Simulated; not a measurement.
## CHF3O3S (charge +1): geometry relaxation (part 1 of 2)

The run: geometry relaxation of CHF3O3S, charge +1, multiplicity 2. Method and program: r2SCAN/def2-SVP, UKS.

The geometry comes from this level: PBE0-D4/def2-TZVP. Figures and captions count atoms from 1; the log counts them from 0 in places.

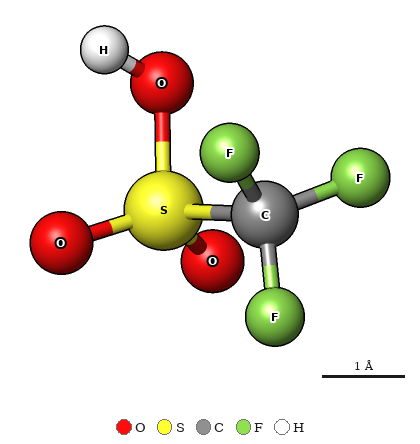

Figure 1. The input geometry (ball-and-stick view, seen at a tilt). Bond lengths as drawn: C–F 1.32 to 1.33 Å, C–S 1.85 Å, H–O 0.97 Å and O–S 1.41 to 1.58 Å.

## Input
```yaml
crystal:
  periodic: [false, false, false]
  atoms:
    - symbol: O
      position_ang: [1.462890, -0.581870, 0.985740]
    - symbol: S
      position_ang: [0.298500, -0.778940, 0.194370]
    - symbol: O
      position_ang: [0.144480, -1.837650, -0.729970]
    - symbol: O
      position_ang: [-0.972740, -0.777950, 1.128120]
    - symbol: C
      position_ang: [0.003130, 0.796730, -0.725230]
    - symbol: F
      position_ang: [-0.076560, 1.801740, 0.138180]
    - symbol: F
      position_ang: [1.014380, 1.004120, -1.547510]
    - symbol: F
      position_ang: [-1.120920, 0.723830, -1.412290]
    - symbol: H
      position_ang: [-0.753170, -0.350000, 1.968590]
basis:
  gaussian: {orbitals: def2-SVP}
total_charge: 1
magnetization: {spin_polarized: true, initial_magnetization: 1}
hamiltonian: {xc: r2scan}
relax: {}
```

Launch command:
```bash
dft run input.yaml --threads 8 --pin off --max-ram 17400MiB --events-out events.jsonl --progress --plain --runs-dir runs
```

## Output
```
The last accepted step is kept in runs//last_step.txt (removed where the run ends without a failure and the disk answers)
Functional definition: r2SCAN
  name "r2SCAN"
  parameter k0 = 0.174
  parameter k1 = 0.065
  parameter a1 = 4.9479
  exchange = r2scan_x(k0 = k0, k1 = k1, a1 = a1)
  correlation = r2scan_c
1294 factors; their error is unknown
mean field evaluation 1: about -26128.6068 eV, gradient 6.8e1 eV
mean field evaluation 2: about -26066.1237 eV, gradient 1.5e2 eV
mean field evaluation 4: about -26140.1386 eV, gradient 2.7e1 eV
mean field evaluation 8: about -26143.4024 eV, gradient 1.4e0 eV
mean field evaluation 16: about -26143.3434 eV, gradient 2.9e-2 eV
mean field evaluation 32: about -26143.3434 eV, gradient 3.9e-4 eV
mean field evaluation 64: about -26143.1217 eV, gradient 2.2e0 eV
mean field -26143.34335912 eV, -960.7501478530 hartree, gradient 3.9e-6 eV, S^2 0.755799; 8 other end points of the search recorded, 0 dependent functions left out
the calculation of the forces begins
reference -26143.34336374 eV, -960.7501480230 hartree; 37, 36 occupied and 84, 85 virtual orbitals, 1294 factors
relax step   1: F+E_penalty+E_count = -26143.34335912 eV  Δ(F+E_penalty+E_count) = +0.000e0 eV  max|allowed force component| = 4.484e0 eV/Å  Δτ_max = 0.0000 Å  (223 SCF iters, accepted)
these checks for a lower state are left out or cut short: starts, cluster_reference, orbital_swaps, neighbouring_geometries, increment
1294 factors; their error is unknown
mean field -26143.80473532 eV, -960.7671031156 hartree, gradient 1.9e-5 eV, S^2 0.755316; 0 other end points of the search recorded, 0 dependent functions left out
the calculation of the forces begins
reference -26143.80474003 eV, -960.7671032888 hartree; 37, 36 occupied and 84, 85 virtual orbitals, 1294 factors
relax step   2: F+E_penalty+E_count = -26143.80473532 eV  Δ(F+E_penalty+E_count) = -4.614e-1 eV  max|allowed force component| = 3.013e0 eV/Å  Δτ_max = 0.0544 Å  (60 SCF iters, accepted)
these checks for a lower state are left out or cut short: starts, cluster_reference, orbital_swaps, neighbouring_geometries, increment
1294 factors; their error is unknown
mean field -26144.30154857 eV, -960.7853606658 hartree, gradient 1.9e-5 eV, S^2 0.754860; 0 other end points of the search recorded, 0 dependent functions left out
the calculation of the forces begins
reference -26144.30155357 eV, -960.7853608495 hartree; 37, 36 occupied and 84, 85 virtual orbitals, 1294 factors
relax step   3: F+E_penalty+E_count = -26144.30154857 eV  Δ(F+E_penalty+E_count) = -4.968e-1 eV  max|allowed force component| = 1.442e0 eV/Å  Δτ_max = 0.1959 Å  (46 SCF iters, accepted)
these checks for a lower state are left out or cut short: starts, cluster_reference, orbital_swaps, neighbouring_geometries, increment
1294 factors; their error is unknown
mean field evaluation 96: about -26144.1202 eV, gradient 7.2e0 eV
mean field -26144.34164062 eV, -960.7868340216 hartree, gradient 2.1e-5 eV, S^2 0.754925; 0 other end points of the search recorded, 0 dependent functions left out
the calculation of the forces begins
reference -26144.34164563 eV, -960.7868342058 hartree; 37, 36 occupied and 84, 85 virtual orbitals, 1294 factors
relax step   4: F+E_penalty+E_count = -26144.34164062 eV  Δ(F+E_penalty+E_count) = -4.009e-2 eV  max|allowed force component| = 1.017e0 eV/Å  Δτ_max = 0.1403 Å  (41 SCF iters, accepted)
these checks for a lower state are left out or cut short: starts, cluster_reference, orbital_swaps, neighbouring_geometries, increment
1294 factors; their error is unknown
mean field -26144.37800404 eV, -960.7881703527 hartree, gradient 1.9e-5 eV, S^2 0.754554; 0 other end points of the search recorded, 0 dependent functions left out
the calculation of the forces begins
reference -26144.37800906 eV, -960.7881705370 hartree; 37, 36 occupied and 84, 85 virtual orbitals, 1294 factors
relax step   5: F+E_penalty+E_count = -26144.37800404 eV  Δ(F+E_penalty+E_count) = -3.636e-2 eV  max|allowed force component| = 7.792e-1 eV/Å  Δτ_max = 0.0496 Å  (41 SCF iters, accepted)
these checks for a lower state are left out or cut short: starts, cluster_reference, orbital_swaps, neighbouring_geometries, increment
1294 factors; their error is unknown
mean field -26144.38903260 eV, -960.7885756449 hartree, gradient 2.2e-5 eV, S^2 0.754321; 0 other end points of the search recorded, 0 dependent functions left out
the calculation of the forces begins
reference -26144.38903762 eV, -960.7885758293 hartree; 37, 36 occupied and 84, 85 virtual orbitals, 1294 factors
relax step   6: F+E_penalty+E_count = -26144.38903260 eV  Δ(F+E_penalty+E_count) = -1.103e-2 eV  max|allowed force component| = 5.497e-1 eV/Å  Δτ_max = 0.0259 Å  (42 SCF iters, accepted)
these checks for a lower state are left out or cut short: starts, cluster_reference, orbital_swaps, neighbouring_geometries, increment
1294 factors; their error is unknown
mean field -26144.39385144 eV, -960.7887527339 hartree, gradient 1.4e-5 eV, S^2 0.754341; 0 other end points of the search recorded, 0 dependent functions left out
the calculation of the forces begins
reference -26144.39385647 eV, -960.7887529187 hartree; 37, 36 occupied and 84, 85 virtual orbitals, 1294 factors
relax step   7: F+E_penalty+E_count = -26144.39385144 eV  Δ(F+E_penalty+E_count) = -4.819e-3 eV  max|allowed force component| = 3.564e-1 eV/Å  Δτ_max = 0.0757 Å  (41 SCF iters, accepted)
these checks for a lower state are left out or cut short: starts, cluster_reference, orbital_swaps, neighbouring_geometries, increment
1294 factors; their error is unknown
mean field evaluation 128: about -26144.3993 eV, gradient 2.7e-4 eV
mean field -26144.39934402 eV, -960.7889545822 hartree, gradient 1.4e-5 eV, S^2 0.754201; 0 other end points of the search recorded, 0 dependent functions left out
the calculation of the forces begins
reference -26144.39934903 eV, -960.7889547664 hartree; 37, 36 occupied and 84, 85 virtual orbitals, 1294 factors
relax step   8: F+E_penalty+E_count = -26144.39934402 eV  Δ(F+E_penalty+E_count) = -5.493e-3 eV  max|allowed force component| = 9.360e-2 eV/Å  Δτ_max = 0.0332 Å  (41 SCF iters, accepted)
these checks for a lower state are left out or cut short: starts, cluster_reference, orbital_swaps, neighbouring_geometries, increment
1294 factors; their error is unknown
mean field -26144.40006748 eV, -960.7889811691 hartree, gradient 2.0e-5 eV, S^2 0.754193; 0 other end points of the search recorded, 0 dependent functions left out
the calculation of the forces begins
reference -26144.40007249 eV, -960.7889813531 hartree; 37, 36 occupied and 84, 85 virtual orbitals, 1294 factors
relax step   9: F+E_penalty+E_count = -26144.40006748 eV  Δ(F+E_penalty+E_count) = -7.235e-4 eV  max|allowed force component| = 3.921e-2 eV/Å  Δτ_max = 0.0121 Å  (40 SCF iters, accepted)
these checks for a lower state are left out or cut short: starts, cluster_reference, orbital_swaps, neighbouring_geometries, increment
1294 factors; their error is unknown
mean field -26144.40032146 eV, -960.7889905028 hartree, gradient 2.0e-5 eV, S^2 0.754195; 0 other end points of the search recorded, 0 dependent functions left out
the calculation of the forces begins
reference -26144.40032647 eV, -960.7889906866 hartree; 37, 36 occupied and 84, 85 virtual orbitals, 1294 factors
relax step  10: F+E_penalty+E_count = -26144.40032146 eV  Δ(F+E_penalty+E_count) = -2.540e-4 eV  max|allowed force component| = 3.491e-2 eV/Å  Δτ_max = 0.0049 Å  (42 SCF iters, accepted)
these checks for a lower state are left out or cut short: starts, cluster_reference, orbital_swaps, neighbouring_geometries, increment
1294 factors; their error is unknown
mean field -26144.40044166 eV, -960.7889949200 hartree, gradient 2.0e-5 eV, S^2 0.754201; 0 other end points of the search recorded, 0 dependent functions left out
the calculation of the forces begins
reference -26144.40044666 eV, -960.7889951037 hartree; 37, 36 occupied and 84, 85 virtual orbitals, 1294 factors
relax step  11: F+E_penalty+E_count = -26144.40044166 eV  Δ(F+E_penalty+E_count) = -1.202e-4 eV  max|allowed force component| = 2.196e-2 eV/Å  Δτ_max = 0.0034 Å  (41 SCF iters, accepted)
these checks for a lower state are left out or cut short: starts, cluster_reference, orbital_swaps, neighbouring_geometries, increment
1294 factors; their error is unknown
mean field -26144.40046365 eV, -960.7889957280 hartree, gradient 2.3e-5 eV, S^2 0.754189; 0 other end points of the search recorded, 0 dependent functions left out
the calculation of the forces begins
reference -26144.40046865 eV, -960.7889959118 hartree; 37, 36 occupied and 84, 85 virtual orbitals, 1294 factors
relax step  12: F+E_penalty+E_count = -26144.40046365 eV  Δ(F+E_penalty+E_count) = -2.199e-5 eV  max|allowed force component| = 9.680e-3 eV/Å  Δτ_max = 0.0033 Å  (34 SCF iters, accepted)
1294 factors; their error is unknown
mean field evaluation 160: about -26128.2987 eV, gradient 7.0e1 eV
```

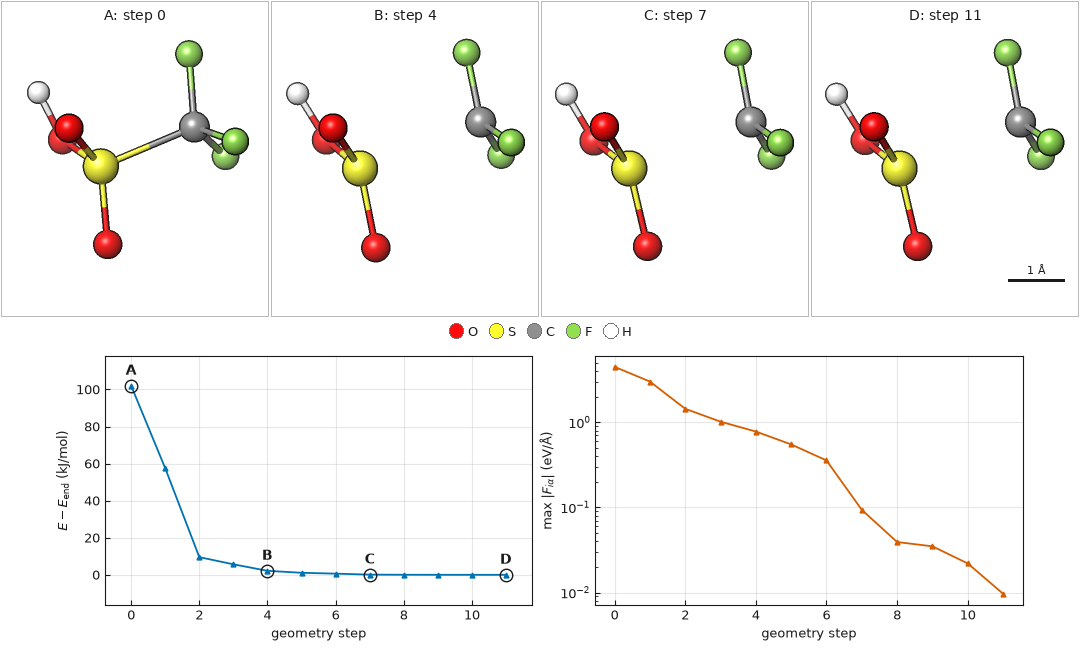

Figure 2. Frames of the relaxation (ball-and-stick view, seen at a tilt) above the curves, on which the letters mark them (the first geometry is step 0 here and step 1 in the log).

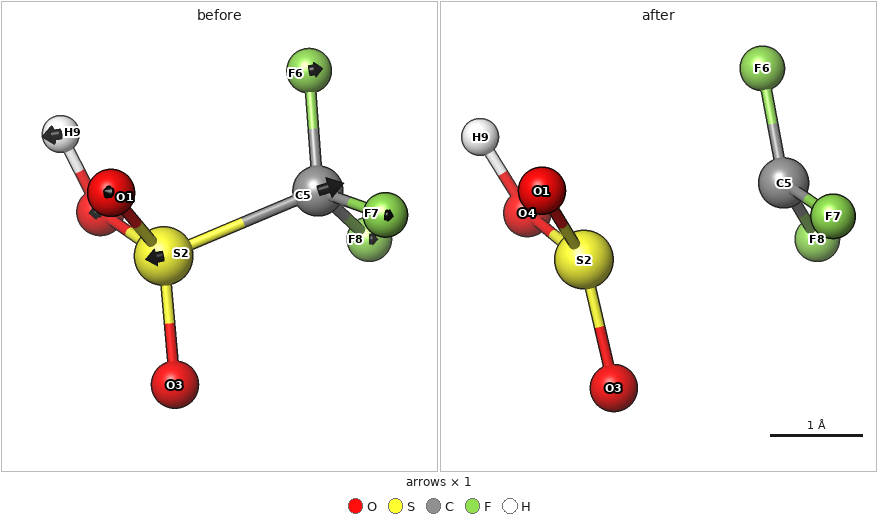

Figure 3. Before (left) and after (right) the relaxation, at one scale (ball-and-stick view, seen at a tilt). The black arrows give the displacements, at true length. The energy falls by 102.0 kJ/mol in 11 geometry steps. Largest force component: 4.5 eV/Å at the start, 0.0097 eV/Å at the end. The largest move after the best rigid fit is that of C5, 0.31 Å. Largest moves by element: C 0.31 Å, H 0.23 Å, S 0.21 Å, F 0.16 Å, O 0.13 Å. Among the contacts that change: S2–C5 1.848 → 2.355 Å, C5–F6 1.327 → 1.280 Å, C5–F7 1.320 → 1.273 Å, S2–O3 1.414 → 1.447 Å. Among the angles that change: F7–C5–F8 109.7° → 116.7°, F6–C5–F7 109.4° → 116.4°, O1–S2–O3 123.8° → 129.9°. (Atoms are counted from 1 in the order of the input.)

Run time: the run behind this (9 atoms in its input) took 47 s of wall time on 8 threads of Arm Neoverse V2. The host was shared, so the time is rough. The program was a development build.
